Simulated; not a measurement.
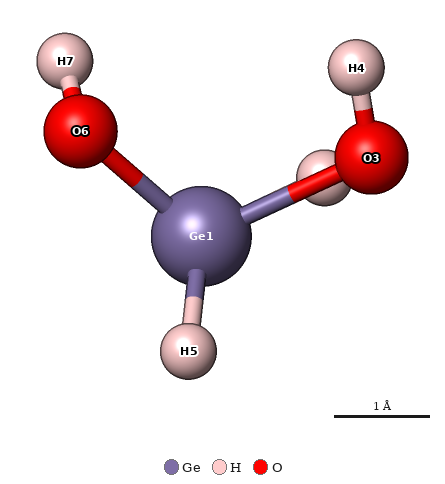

Fig. 1: The input geometry (ball-and-stick view, seen at a tilt; atoms are numbered from 1 in the order of the input). Sticks mark near contacts. Bond lengths as drawn: Ge–H 1.56 to 1.63 Å, Ge–O 1.81 to 2.05 Å and H–O 0.97 to 0.98 Å.

# Run report: GeH₄O₂, molecular dynamics (part 1 of 3)

System: GeH₄O₂.
Method: RKS PBE-D4/def2-TZVP.

It belongs to a series of runs on one base structure; here: dynamics from the highest image of the converged band. Figures and captions count atoms from 1; the log counts them from 0 in places.

**Output**
```
Engine: dft, x86_64-unknown-linux-gnu
Functional definition: PBE
  parameter kappa = 0.804
  parameter beta = 0.06672455060314922
  exchange = pbe_x(kappa = kappa, mu = beta*pi^2/3)
  correlation = pbe_c(beta = beta)
836 factors; their error is unknown
mean field evaluation 1: about -60651.5693 eV, gradient 9.2e1 eV
mean field evaluation 2: about -60527.2683 eV, gradient 2.3e2 eV
mean field evaluation 4: about -60658.4271 eV, gradient 5.8e1 eV
mean field evaluation 8: about -60665.3455 eV, gradient 3.1e-1 eV
mean field evaluation 16: about -60665.3304 eV, gradient 5.5e-3 eV
mean field -60665.33043835 eV, -2229.4097731714 hartree, gradient 4.3e-5 eV, S^2 0.000000; 0 other end points of the search recorded, 0 dependent functions left out
the calculation of the forces begins
reference -60665.33047158 eV, -2229.4097743927 hartree; 26, 26 occupied and 108, 108 virtual orbitals, 836 factors
md step     0: t =     0.00 fs  T =   300.0 K  F+E_penalty+E_count = -60665.42405850 eV  E_kin = 0.193890 eV  conserved = -60665.23016851 eV  (30 SCF iters)
these checks for a lower state are left out or cut short: starts, cluster_reference, orbital_swaps, neighbouring_geometries, increment
836 factors; their error is unknown
mean field -60665.32929637 eV, -2229.4097312046 hartree, gradient 8.3e-6 eV, S^2 0.000000; 0 other end points of the search recorded, 0 dependent functions left out
the calculation of the forces begins
reference -60665.32932958 eV, -2229.4097324249 hartree; 26, 26 occupied and 108, 108 virtual orbitals, 836 factors
md step     1: t =     0.50 fs  T =   298.0 K  F+E_penalty+E_count = -60665.42274907 eV  E_kin = 0.192596 eV  conserved = -60665.23015309 eV  (33 SCF iters)
[... from here on the SCF iterations and repeated set-up lines of each step are left out, up to the last step ...]
md step     2: t =     1.00 fs  T =   292.0 K  F+E_penalty+E_count = -60665.41881546 eV  E_kin = 0.188696 eV  conserved = -60665.23011970 eV  (33 SCF iters)
md step     3: t =     1.50 fs  T =   282.7 K  F+E_penalty+E_count = -60665.41276553 eV  E_kin = 0.182689 eV  conserved = -60665.23007613 eV  (33 SCF iters)
md step     4: t =     2.00 fs  T =   271.2 K  F+E_penalty+E_count = -60665.40527532 eV  E_kin = 0.175245 eV  conserved = -60665.23003079 eV  (33 SCF iters)
md step     5: t =     2.50 fs  T =   258.5 K  F+E_penalty+E_count = -60665.39705607 eV  E_kin = 0.167065 eV  conserved = -60665.22999071 eV  (33 SCF iters)
md step     6: t =     3.00 fs  T =   245.7 K  F+E_penalty+E_count = -60665.38874269 eV  E_kin = 0.158783 eV  conserved = -60665.22996010 eV  (33 SCF iters)
md step     7: t =     3.50 fs  T =   233.5 K  F+E_penalty+E_count = -60665.38082798 eV  E_kin = 0.150888 eV  conserved = -60665.22994044 eV  (33 SCF iters)
md step     8: t =     4.00 fs  T =   222.4 K  F+E_penalty+E_count = -60665.37364147 eV  E_kin = 0.143711 eV  conserved = -60665.22993037 eV  (33 SCF iters)
md step     9: t =     4.50 fs  T =   212.6 K  F+E_penalty+E_count = -60665.36735995 eV  E_kin = 0.137431 eV  conserved = -60665.22992875 eV  (32 SCF iters)
md step    10: t =     5.00 fs  T =   204.4 K  F+E_penalty+E_count = -60665.36202479 eV  E_kin = 0.132090 eV  conserved = -60665.22993437 eV  (32 SCF iters)
md step    11: t =     5.50 fs  T =   197.5 K  F+E_penalty+E_count = -60665.35755987 eV  E_kin = 0.127614 eV  conserved = -60665.22994577 eV  (32 SCF iters)
md step    12: t =     6.00 fs  T =   191.6 K  F+E_penalty+E_count = -60665.35379106 eV  E_kin = 0.123830 eV  conserved = -60665.22996094 eV  (32 SCF iters)
md step    13: t =     6.50 fs  T =   186.4 K  F+E_penalty+E_count = -60665.35047566 eV  E_kin = 0.120499 eV  conserved = -60665.22997682 eV  (32 SCF iters)
md step    14: t =     7.00 fs  T =   181.6 K  F+E_penalty+E_count = -60665.34735049 eV  E_kin = 0.117361 eV  conserved = -60665.22998907 eV  (32 SCF iters)
md step    15: t =     7.50 fs  T =   176.7 K  F+E_penalty+E_count = -60665.34420170 eV  E_kin = 0.114209 eV  conserved = -60665.22999232 eV  (32 SCF iters)
md step    16: t =     8.00 fs  T =   171.7 K  F+E_penalty+E_count = -60665.34095093 eV  E_kin = 0.110969 eV  conserved = -60665.22998154 eV  (32 SCF iters)
md step    17: t =     8.50 fs  T =   166.8 K  F+E_penalty+E_count = -60665.33774080 eV  E_kin = 0.107788 eV  conserved = -60665.22995269 eV  (32 SCF iters)
md step    18: t =     9.00 fs  T =   162.6 K  F+E_penalty+E_count = -60665.33500018 eV  E_kin = 0.105095 eV  conserved = -60665.22990472 eV  (52 SCF iters)
md step    19: t =     9.50 fs  T =   160.3 K  F+E_penalty+E_count = -60665.33346512 eV  E_kin = 0.103625 eV  conserved = -60665.22983986 eV  (33 SCF iters)
md step    20: t =    10.00 fs  T =   161.5 K  F+E_penalty+E_count = -60665.33414569 eV  E_kin = 0.104382 eV  conserved = -60665.22976328 eV  (33 SCF iters)
md step    21: t =    10.50 fs  T =   168.0 K  F+E_penalty+E_count = -60665.33824589 eV  E_kin = 0.108564 eV  conserved = -60665.22968166 eV  (33 SCF iters)
md step    22: t =    11.00 fs  T =   181.7 K  F+E_penalty+E_count = -60665.34706300 eV  E_kin = 0.117463 eV  conserved = -60665.22960045 eV  (33 SCF iters)
md step    23: t =    11.50 fs  T =   204.8 K  F+E_penalty+E_count = -60665.36190385 eV  E_kin = 0.132381 eV  conserved = -60665.22952323 eV  (32 SCF iters)
md step    24: t =    12.00 fs  T =   239.2 K  F+E_penalty+E_count = -60665.38403586 eV  E_kin = 0.154583 eV  conserved = -60665.22945236 eV  (32 SCF iters)
md step    25: t =    12.50 fs  T =   286.7 K  F+E_penalty+E_count = -60665.41465826 eV  E_kin = 0.185264 eV  conserved = -60665.22939440 eV  (32 SCF iters)
md step    26: t =    13.00 fs  T =   348.8 K  F+E_penalty+E_count = -60665.45482092 eV  E_kin = 0.225453 eV  conserved = -60665.22936806 eV  (32 SCF iters)
md step    27: t =    13.50 fs  T =   426.7 K  F+E_penalty+E_count = -60665.50517057 eV  E_kin = 0.275755 eV  conserved = -60665.22941552 eV  (32 SCF iters, 3 dispersion substeps)
md step    28: t =    14.00 fs  T =   519.5 K  F+E_penalty+E_count = -60665.56536693 eV  E_kin = 0.335754 eV  conserved = -60665.22961303 eV  (32 SCF iters, 3 dispersion substeps)
md step    29: t =    14.50 fs  T =   623.5 K  F+E_penalty+E_count = -60665.63304408 eV  E_kin = 0.402976 eV  conserved = -60665.23006790 eV  (31 SCF iters, 3 dispersion substeps)
md step    30: t =    15.00 fs  T =   729.6 K  F+E_penalty+E_count = -60665.70240263 eV  E_kin = 0.471531 eV  conserved = -60665.23087190 eV  (31 SCF iters, 3 dispersion substeps)
md step    31: t =    15.50 fs  T =   821.9 K  F+E_penalty+E_count = -60665.76318226 eV  E_kin = 0.531218 eV  conserved = -60665.23196419 eV  (31 SCF iters, 3 dispersion substeps)
md step    32: t =    16.00 fs  T =   880.6 K  F+E_penalty+E_count = -60665.80202740 eV  E_kin = 0.569123 eV  conserved = -60665.23290398 eV  (31 SCF iters, 3 dispersion substeps)
md step    33: t =    16.50 fs  T =   891.8 K  F+E_penalty+E_count = -60665.80920835 eV  E_kin = 0.576398 eV  conserved = -60665.23281059 eV  (31 SCF iters, 3 dispersion substeps)
md step    34: t =    17.00 fs  T =   866.0 K  F+E_penalty+E_count = -60665.79071353 eV  E_kin = 0.559686 eV  conserved = -60665.23102746 eV  (31 SCF iters, 3 dispersion substeps)
md step    35: t =    17.50 fs  T =   846.6 K  F+E_penalty+E_count = -60665.77560744 eV  E_kin = 0.547137 eV  conserved = -60665.22847054 eV  (31 SCF iters, 3 dispersion substeps)
md step    36: t =    18.00 fs  T =   887.6 K  F+E_penalty+E_count = -60665.80126859 eV  E_kin = 0.573669 eV  conserved = -60665.22759986 eV  (31 SCF iters, 3 dispersion substeps)
md step    37: t =    18.50 fs  T =  1005.8 K  F+E_penalty+E_count = -60665.87961820 eV  E_kin = 0.650049 eV  conserved = -60665.22956949 eV  (31 SCF iters, 3 dispersion substeps)
md step    38: t =    19.00 fs  T =  1159.9 K  F+E_penalty+E_count = -60665.98217095 eV  E_kin = 0.749625 eV  conserved = -60665.23254601 eV  (32 SCF iters, 3 dispersion substeps)
md step    39: t =    19.50 fs  T =  1285.5 K  F+E_penalty+E_count = -60666.06497360 eV  E_kin = 0.830788 eV  conserved = -60665.23418595 eV  (32 SCF iters, 3 dispersion substeps)
md step    40: t =    20.00 fs  T =  1342.9 K  F+E_penalty+E_count = -60666.10188900 eV  E_kin = 0.867913 eV  conserved = -60665.23397608 eV  (32 SCF iters, 3 dispersion substeps)
md step    41: t =    20.50 fs  T =  1332.4 K  F+E_penalty+E_count = -60666.09386253 eV  E_kin = 0.861138 eV  conserved = -60665.23272433 eV  (32 SCF iters, 3 dispersion substeps)
md step    42: t =    21.00 fs  T =  1279.9 K  F+E_penalty+E_count = -60666.05850892 eV  E_kin = 0.827213 eV  conserved = -60665.23129602 eV  (32 SCF iters, 3 dispersion substeps)
md step    43: t =    21.50 fs  T =  1218.0 K  F+E_penalty+E_count = -60666.01735491 eV  E_kin = 0.787222 eV  conserved = -60665.23013259 eV  (32 SCF iters, 3 dispersion substeps)
md step    44: t =    22.00 fs  T =  1174.9 K  F+E_penalty+E_count = -60665.98865335 eV  E_kin = 0.759308 eV  conserved = -60665.22934580 eV  (32 SCF iters, 3 dispersion substeps)
md step    45: t =    22.50 fs  T =  1170.1 K  F+E_penalty+E_count = -60665.98512320 eV  E_kin = 0.756207 eV  conserved = -60665.22891630 eV  (30 SCF iters, 3 dispersion substeps)
md step    46: t =    23.00 fs  T =  1214.7 K  F+E_penalty+E_count = -60666.01387124 eV  E_kin = 0.785048 eV  conserved = -60665.22882343 eV  (31 SCF iters, 3 dispersion substeps)
md step    47: t =    23.50 fs  T =  1311.2 K  F+E_penalty+E_count = -60666.07653329 eV  E_kin = 0.847434 eV  conserved = -60665.22909899 eV  (31 SCF iters, 3 dispersion substeps)
md step    48: t =    24.00 fs  T =  1452.8 K  F+E_penalty+E_count = -60666.16875336 eV  E_kin = 0.938922 eV  conserved = -60665.22983180 eV  (31 SCF iters, 3 dispersion substeps)
md step    49: t =    24.50 fs  T =  1621.2 K  F+E_penalty+E_count = -60666.27893662 eV  E_kin = 1.047811 eV  conserved = -60665.23112543 eV  (31 SCF iters, 3 dispersion substeps)
md step    50: t =    25.00 fs  T =  1785.7 K  F+E_penalty+E_count = -60666.38704523 eV  E_kin = 1.154081 eV  conserved = -60665.23296413 eV  (31 SCF iters, 3 dispersion substeps)
md step    51: t =    25.50 fs  T =  1904.2 K  F+E_penalty+E_count = -60666.46560746 eV  E_kin = 1.230680 eV  conserved = -60665.23492768 eV  (50 SCF iters, 3 dispersion substeps)
md step    52: t =    26.00 fs  T =  1936.1 K  F+E_penalty+E_count = -60666.48714150 eV  E_kin = 1.251284 eV  conserved = -60665.23585738 eV  (31 SCF iters, 3 dispersion substeps)
md step    53: t =    26.50 fs  T =  1868.7 K  F+E_penalty+E_count = -60666.44193337 eV  E_kin = 1.207763 eV  conserved = -60665.23417017 eV  (32 SCF iters, 3 dispersion substeps)
md step    54: t =    27.00 fs  T =  1747.8 K  F+E_penalty+E_count = -60666.35940763 eV  E_kin = 1.129572 eV  conserved = -60665.22983609 eV  (31 SCF iters, 3 dispersion substeps)
md step    55: t =    27.50 fs  T =  1668.2 K  F+E_penalty+E_count = -60666.30449701 eV  E_kin = 1.078129 eV  conserved = -60665.22636778 eV  (31 SCF iters, 3 dispersion substeps)
md step    56: t =    28.00 fs  T =  1700.4 K  F+E_penalty+E_count = -60666.32659624 eV  E_kin = 1.098990 eV  conserved = -60665.22760638 eV  (31 SCF iters, 3 dispersion substeps)
md step    57: t =    28.50 fs  T =  1819.6 K  F+E_penalty+E_count = -60666.40806765 eV  E_kin = 1.176018 eV  conserved = -60665.23204986 eV  (31 SCF iters, 3 dispersion substeps)
md step    58: t =    29.00 fs  T =  1932.5 K  F+E_penalty+E_count = -60666.48418332 eV  E_kin = 1.248996 eV  conserved = -60665.23518698 eV  (31 SCF iters, 3 dispersion substeps)
md step    59: t =    29.50 fs  T =  1965.3 K  F+E_penalty+E_count = -60666.50544952 eV  E_kin = 1.270155 eV  conserved = -60665.23529423 eV  (31 SCF iters, 3 dispersion substeps)
md step    60: t =    30.00 fs  T =  1906.3 K  F+E_penalty+E_count = -60666.46563344 eV  E_kin = 1.232068 eV  conserved = -60665.23356521 eV  (31 SCF iters, 3 dispersion substeps)
md step    61: t =    30.50 fs  T =  1788.9 K  F+E_penalty+E_count = -60666.38771533 eV  E_kin = 1.156170 eV  conserved = -60665.23154504 eV  (31 SCF iters, 3 dispersion substeps)
md step    62: t =    31.00 fs  T =  1657.8 K  F+E_penalty+E_count = -60666.30144823 eV  E_kin = 1.071445 eV  conserved = -60665.23000328 eV  (31 SCF iters, 3 dispersion substeps)
md step    63: t =    31.50 fs  T =  1549.9 K  F+E_penalty+E_count = -60666.23075192 eV  E_kin = 1.001669 eV  conserved = -60665.22908273 eV  (32 SCF iters, 3 dispersion substeps)
md step    64: t =    32.00 fs  T =  1488.1 K  F+E_penalty+E_count = -60666.19046947 eV  E_kin = 0.961782 eV  conserved = -60665.22868724 eV  (32 SCF iters, 3 dispersion substeps)
md step    65: t =    32.50 fs  T =  1483.0 K  F+E_penalty+E_count = -60666.18719127 eV  E_kin = 0.958470 eV  conserved = -60665.22872143 eV  (32 SCF iters, 3 dispersion substeps)
md step    66: t =    33.00 fs  T =  1533.8 K  F+E_penalty+E_count = -60666.22044710 eV  E_kin = 0.991265 eV  conserved = -60665.22918246 eV  (31 SCF iters, 3 dispersion substeps)
md step    67: t =    33.50 fs  T =  1628.7 K  F+E_penalty+E_count = -60666.28276287 eV  E_kin = 1.052610 eV  conserved = -60665.23015264 eV  (32 SCF iters, 3 dispersion substeps)
md step    68: t =    34.00 fs  T =  1743.7 K  F+E_penalty+E_count = -60666.35867974 eV  E_kin = 1.126976 eV  conserved = -60665.23170354 eV  (32 SCF iters, 3 dispersion substeps)
md step    69: t =    34.50 fs  T =  1842.2 K  F+E_penalty+E_count = -60666.42428239 eV  E_kin = 1.190608 eV  conserved = -60665.23367444 eV  (32 SCF iters, 3 dispersion substeps)
md step    70: t =    35.00 fs  T =  1880.4 K  F+E_penalty+E_count = -60666.45063568 eV  E_kin = 1.215306 eV  conserved = -60665.23533008 eV  (32 SCF iters, 3 dispersion substeps)
md step    71: t =    35.50 fs  T =  1826.6 K  F+E_penalty+E_count = -60666.41577639 eV  E_kin = 1.180524 eV  conserved = -60665.23525221 eV  (32 SCF iters, 3 dispersion substeps)
md step    72: t =    36.00 fs  T =  1691.0 K  F+E_penalty+E_count = -60666.32529608 eV  E_kin = 1.092911 eV  conserved = -60665.23238498 eV  (32 SCF iters, 3 dispersion substeps)
md step    73: t =    36.50 fs  T =  1541.8 K  F+E_penalty+E_count = -60666.22476815 eV  E_kin = 0.996481 eV  conserved = -60665.22828730 eV  (32 SCF iters, 3 dispersion substeps)
md step    74: t =    37.00 fs  T =  1466.0 K  F+E_penalty+E_count = -60666.17444139 eV  E_kin = 0.947503 eV  conserved = -60665.22693816 eV  (31 SCF iters, 3 dispersion substeps)
md step    75: t =    37.50 fs  T =  1491.8 K  F+E_penalty+E_count = -60666.19387577 eV  E_kin = 0.964178 eV  conserved = -60665.22969751 eV  (31 SCF iters, 3 dispersion substeps)
md step    76: t =    38.00 fs  T =  1563.0 K  F+E_penalty+E_count = -60666.24348262 eV  E_kin = 1.010192 eV  conserved = -60665.23329069 eV  (32 SCF iters, 3 dispersion substeps)
md step    77: t =    38.50 fs  T =  1599.7 K  F+E_penalty+E_count = -60666.26852367 eV  E_kin = 1.033858 eV  conserved = -60665.23466587 eV  (31 SCF iters, 3 dispersion substeps)
md step    78: t =    39.00 fs  T =  1562.7 K  F+E_penalty+E_count = -60666.24378068 eV  E_kin = 1.009944 eV  conserved = -60665.23383641 eV  (31 SCF iters, 3 dispersion substeps)
md step    79: t =    39.50 fs  T =  1462.2 K  F+E_penalty+E_count = -60666.17718804 eV  E_kin = 0.945004 eV  conserved = -60665.23218394 eV  (32 SCF iters, 3 dispersion substeps)
md step    80: t =    40.00 fs  T =  1331.7 K  F+E_penalty+E_count = -60666.09138107 eV  E_kin = 0.860699 eV  conserved = -60665.23068157 eV  (32 SCF iters, 3 dispersion substeps)
md step    81: t =    40.50 fs  T =  1205.5 K  F+E_penalty+E_count = -60666.00874574 eV  E_kin = 0.779125 eV  conserved = -60665.22962076 eV  (32 SCF iters, 3 dispersion substeps)
md step    82: t =    41.00 fs  T =  1109.4 K  F+E_penalty+E_count = -60665.94593780 eV  E_kin = 0.716974 eV  conserved = -60665.22896364 eV  (32 SCF iters, 3 dispersion substeps)
md step    83: t =    41.50 fs  T =  1059.9 K  F+E_penalty+E_count = -60665.91363942 eV  E_kin = 0.685001 eV  conserved = -60665.22863831 eV  (50 SCF iters, 3 dispersion substeps)
md step    84: t =    42.00 fs  T =  1065.4 K  F+E_penalty+E_count = -60665.91723199 eV  E_kin = 0.688577 eV  conserved = -60665.22865510 eV  (32 SCF iters, 3 dispersion substeps)
md step    85: t =    42.50 fs  T =  1125.5 K  F+E_penalty+E_count = -60665.95649867 eV  E_kin = 0.727385 eV  conserved = -60665.22911323 eV  (32 SCF iters, 3 dispersion substeps)
md step    86: t =    43.00 fs  T =  1228.6 K  F+E_penalty+E_count = -60666.02418066 eV  E_kin = 0.794026 eV  conserved = -60665.23015418 eV  (31 SCF iters, 3 dispersion substeps)
md step    87: t =    43.50 fs  T =  1349.7 K  F+E_penalty+E_count = -60666.10418301 eV  E_kin = 0.872342 eV  conserved = -60665.23184084 eV  (32 SCF iters, 3 dispersion substeps)
md step    88: t =    44.00 fs  T =  1450.6 K  F+E_penalty+E_count = -60666.17142699 eV  E_kin = 0.937529 eV  conserved = -60665.23389789 eV  (32 SCF iters, 3 dispersion substeps)
md step    89: t =    44.50 fs  T =  1488.4 K  F+E_penalty+E_count = -60666.19728111 eV  E_kin = 0.961933 eV  conserved = -60665.23534851 eV  (32 SCF iters, 3 dispersion substeps)
md step    90: t =    45.00 fs  T =  1439.9 K  F+E_penalty+E_count = -60666.16520792 eV  E_kin = 0.930632 eV  conserved = -60665.23457571 eV  (32 SCF iters, 3 dispersion substeps)
md step    91: t =    45.50 fs  T =  1334.7 K  F+E_penalty+E_count = -60666.09352898 eV  E_kin = 0.862630 eV  conserved = -60665.23089933 eV  (32 SCF iters, 3 dispersion substeps)
md step    92: t =    46.00 fs  T =  1259.5 K  F+E_penalty+E_count = -60666.04099335 eV  E_kin = 0.813995 eV  conserved = -60665.22699883 eV  (32 SCF iters, 3 dispersion substeps)
md step    93: t =    46.50 fs  T =  1296.5 K  F+E_penalty+E_count = -60666.06512989 eV  E_kin = 0.837943 eV  conserved = -60665.22718706 eV  (32 SCF iters, 3 dispersion substeps)
md step    94: t =    47.00 fs  T =  1441.1 K  F+E_penalty+E_count = -60666.16268156 eV  E_kin = 0.931387 eV  conserved = -60665.23129495 eV  (32 SCF iters, 3 dispersion substeps)
```

The PBE-D4/def2-TZVP dynamics run behind this (7 atoms in its input) took 62 s of wall time on 4 threads of AMD EPYC 9R45 (Zen 5), with a peak memory of 0.23 GiB. Command: `dft run input.yaml --threads 4 --pin off --max-ram 5120MiB --backend cpu --events-out ev --progress --plain --runs-dir out`. The host was shared, and the program was a development build.
